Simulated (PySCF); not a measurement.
**C12H22O3: NMR shielding calculation**

System: C12H22O3.
Method: GIAO PBE0/6-31G* NMR shielding, non-relativistic, gas phase (PySCF 2.14.0).

The geometry comes from this level: GFN2-xTB. Figures and captions count atoms from 1; the log counts them from 0 in places.

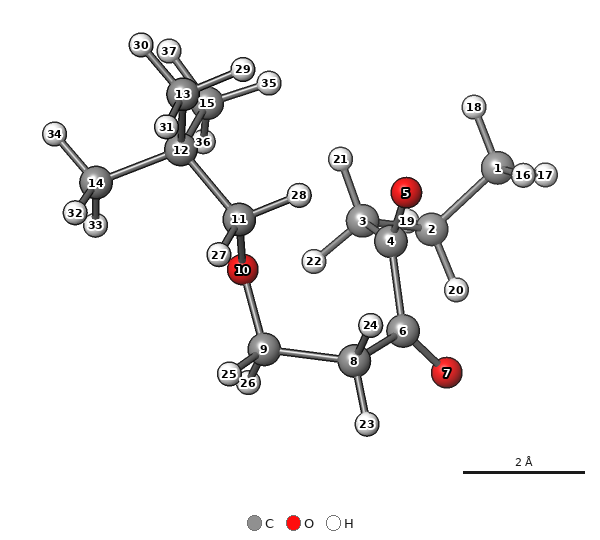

Figure 1. The structure (ball-and-stick view, seen at a tilt; atoms are numbered from 1 in the order of the input). Bond lengths as drawn: C–C 1.50 to 1.54 Å, C–H 1.09 to 1.10 Å and C–O 1.20 to 1.42 Å.

### Input file
```
{"job": {"xc": "PBE0", "basis": "6-31G*", "kind": "nmr", "pop": false}, "charge": 0, "multiplicity": 1}
C      3.603420     0.949507     2.381297
C      3.058427     1.759444     1.212360
C      1.659798     1.282192     0.789437
C      1.726561    -0.112298     0.228087
O      1.396434    -1.109629     0.823814
C      2.317380    -0.208612    -1.177720
O      3.411639     0.203977    -1.467222
C      1.378144    -0.870632    -2.154522
C      0.090644    -0.034169    -2.278658
O     -0.586708     0.138598    -1.066238
C     -1.298579    -0.998200    -0.604306
C     -2.463791    -0.561144     0.297870
C     -3.147299    -1.815622     0.844551
C     -3.460065     0.262759    -0.519801
C     -1.919429     0.277840     1.453454
H      3.690266    -0.100971     2.114751
H      4.588104     1.313116     2.664921
H      2.944905     1.029401     3.243770
H      2.985704     2.810866     1.498812
H      3.738257     1.686601     0.362869
H      0.993442     1.279990     1.653167
H      1.261937     1.951222     0.024919
H      1.856234    -0.966793    -3.129570
H      1.128262    -1.859545    -1.763890
H     -0.565957    -0.504248    -3.026287
H      0.343445     0.973760    -2.622972
H     -1.691164    -1.561675    -1.462236
H     -0.626341    -1.653458    -0.033649
H     -2.452633    -2.397381     1.445759
H     -3.993565    -1.537987     1.468069
H     -3.510159    -2.443588     0.033419
H     -3.898617    -0.340353    -1.312517
H     -2.956075     1.114510    -0.969365
H     -4.261779     0.628567     0.117035
H     -1.160713    -0.280367     1.996365
H     -1.472004     1.189195     1.067238
H     -2.720043     0.541549     2.140701
```

The first line tells a small driver script what to run in PySCF; the rest is the geometry in Å.

Run on 1 CPU thread, shared host.

Launched with:
```bash
OMP_NUM_THREADS=1 python <driver script> task.json out
```

### What the program printed
```
coarse grid: 29936 points
cycle   1  E = -695.1785781170  dE =  1.978e+00  |g| = 1.214e+00  |ddm| = 5.392e+00
cycle   2  E = -694.3951121118  dE =  7.835e-01  |g| = 2.365e+00  |ddm| = 2.949e+00
cycle   3  E = -695.4679519084  dE = -1.073e+00  |g| = 3.045e-01  |ddm| = 2.117e+00
cycle   4  E = -695.4877005931  dE = -1.975e-02  |g| = 1.074e-01  |ddm| = 3.708e-01
cycle   5  E = -695.4896939477  dE = -1.993e-03  |g| = 3.887e-02  |ddm| = 1.136e-01
cycle   6  E = -695.4899888181  dE = -2.949e-04  |g| = 8.004e-03  |ddm| = 3.823e-02
cycle   7  E = -695.4900000310  dE = -1.121e-05  |g| = 3.400e-03  |ddm| = 8.487e-03
cycle   8  E = -695.4900020827  dE = -2.052e-06  |g| = 1.183e-03  |ddm| = 3.493e-03
final grid: 286304 points
cycle   9  E = -695.3607998703  dE = -7.253e-05  |g| = 1.867e-02  |ddm| = 4.927e-02
cycle  10  E = -695.3606665017  dE =  1.334e-04  |g| = 3.208e-02  |ddm| = 4.113e-02
cycle  11  E = -695.3608743332  dE = -2.078e-04  |g| = 5.127e-03  |ddm| = 2.626e-02
cycle  12  E = -695.3608797489  dE = -5.416e-06  |g| = 5.850e-04  |ddm| = 4.152e-03
cycle  13  E = -695.3608798046  dE = -5.566e-08  |g| = 2.655e-04  |ddm| = 7.703e-04
cycle  14  E = -695.3608798180  dE = -1.346e-08  |g| = 4.762e-05  |ddm| = 2.883e-04
cycle  15  E = -695.3608798185  dE = -4.836e-10  |g| = 1.739e-05  |ddm| = 7.255e-05
```

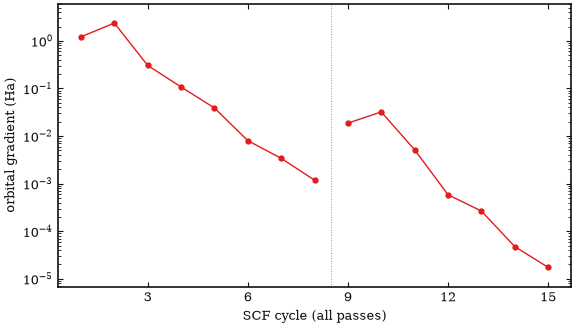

Figure 2. Convergence of the self-consistent field: orbital gradient against the SCF cycle. The dotted line marks the change from a coarse to the final integration grid. The first 8 cycles use a coarse grid, the final grid takes over at cycle 9, and the field converges after 15 cycles in all.

```
converged SCF energy = -695.3608798185

GIAO shielding tensors (ppm)
atom      isotropic    diamagn.    paramagn.     s11        s22        s33       span
  0 C      181.911     246.042     -64.131    170.685    180.653    194.393     23.708
  1 C      175.545     242.131     -66.586    169.083    174.142    183.409     14.326
  2 C      151.471     255.639    -104.168    131.810    156.199    166.403     34.593
  3 C        0.026     250.405    -250.379    -78.367    -35.191    113.636    192.003
  4 O     -236.934     402.643    -639.577   -738.755   -328.237    356.190   1094.946
  5 C       -4.948     253.729    -258.677    -80.277    -41.397    106.830    187.106
  6 O     -265.788     392.839    -658.627   -813.669   -339.214    355.518   1169.188
  7 C      155.618     252.281     -96.663    129.960    155.045    181.849     51.890
  8 C      128.080     241.038    -112.958     98.702    110.121    175.417     76.715
  9 O      295.051     397.867    -102.816    262.427    299.689    323.037     60.610
 10 C      118.474     246.227    -127.752     86.795    114.604    154.024     67.229
 11 C      164.083     237.785     -73.702    159.213    162.384    170.653     11.439
 12 C      169.467     249.386     -79.919    154.920    157.449    196.034     41.113
 13 C      169.595     249.745     -80.150    151.672    162.296    194.816     43.144
 14 C      170.279     253.360     -83.081    155.213    163.209    192.417     37.204
 15 H       31.400      28.525       2.875     27.096     31.745     35.358      8.262
 16 H       31.336      27.758       3.578     26.510     28.722     38.776     12.265
 17 H       31.564      29.121       2.443     27.537     30.150     37.006      9.468
 18 H       30.668      29.726       0.942     25.804     29.642     36.557     10.753
 19 H       29.472      30.094      -0.623     24.037     29.056     35.322     11.286
 20 H       30.092      35.506      -5.415     25.348     29.760     35.167      9.820
 21 H       29.250      35.241      -5.991     26.209     27.945     33.598      7.389
 22 H       30.741      30.464       0.277     26.985     29.361     35.876      8.890
 23 H       28.658      31.152      -2.494     25.944     29.020     31.008      5.064
 24 H       28.645      30.690      -2.045     23.131     29.058     33.746     10.615
 25 H       28.015      31.191      -3.176     23.664     27.039     33.343      9.678
 26 H       29.710      34.159      -4.449     25.553     31.306     32.271      6.718
 27 H       28.543      34.166      -5.623     24.737     29.329     31.562      6.825
 28 H       31.414      30.858       0.556     27.241     29.813     37.189      9.948
 29 H       31.399      31.130       0.269     27.826     28.840     37.531      9.704
 30 H       31.651      31.047       0.603     27.807     29.199     37.946     10.139
 31 H       31.704      31.730      -0.026     28.353     28.709     38.050      9.697
 32 H       30.801      31.684      -0.883     26.153     30.906     35.344      9.191
 33 H       31.588      31.830      -0.242     27.740     29.360     37.663      9.923
 34 H       31.410      34.578      -3.167     27.463     29.827     36.942      9.480
 35 H       31.109      35.144      -4.035     27.331     30.329     35.667      8.335
 36 H       31.682      34.294      -2.612     27.560     30.074     37.412      9.853
```

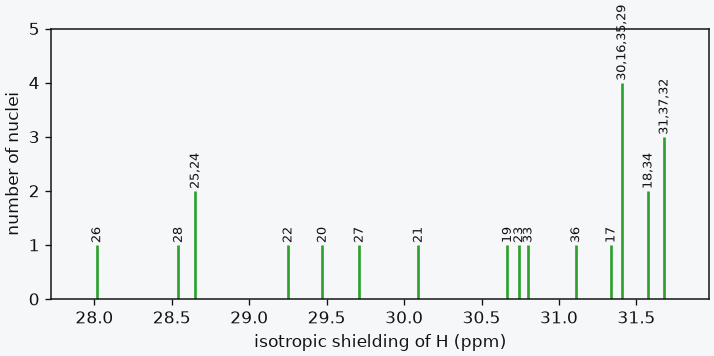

Figure 3. Isotropic shieldings of the hydrogen nuclei in this fixed geometry, labelled by atom number; shielding grows to the right, so chemical shift grows to the left. The least shielded is H26 (28.0 ppm), the most shielded H32 (31.7 ppm).

### Key numbers

```json
{"quantity": "outcome", "value": "converged"}
{"quantity": "total energy", "value": "−695.360880 hartree"}
{"quantity": "HOMO", "value": "−6.46 eV"}
{"quantity": "LUMO", "value": "−1.27 eV"}
{"quantity": "dipole moment", "value": "2.32 D"}
{"quantity": "isotropic shielding, C", "value": "−4.9 to 181.9 ppm"}
{"quantity": "isotropic shielding, O", "value": "−265.8 to 295.1 ppm"}
{"quantity": "isotropic shielding, H", "value": "28.0 to 31.7 ppm"}
{"quantity": "wall time", "value": "96 s"}
{"quantity": "peak memory", "value": "1.4 GiB"}
```

Hardware: one thread of Intel Xeon Platinum 8581C. The machine was shared with other jobs.
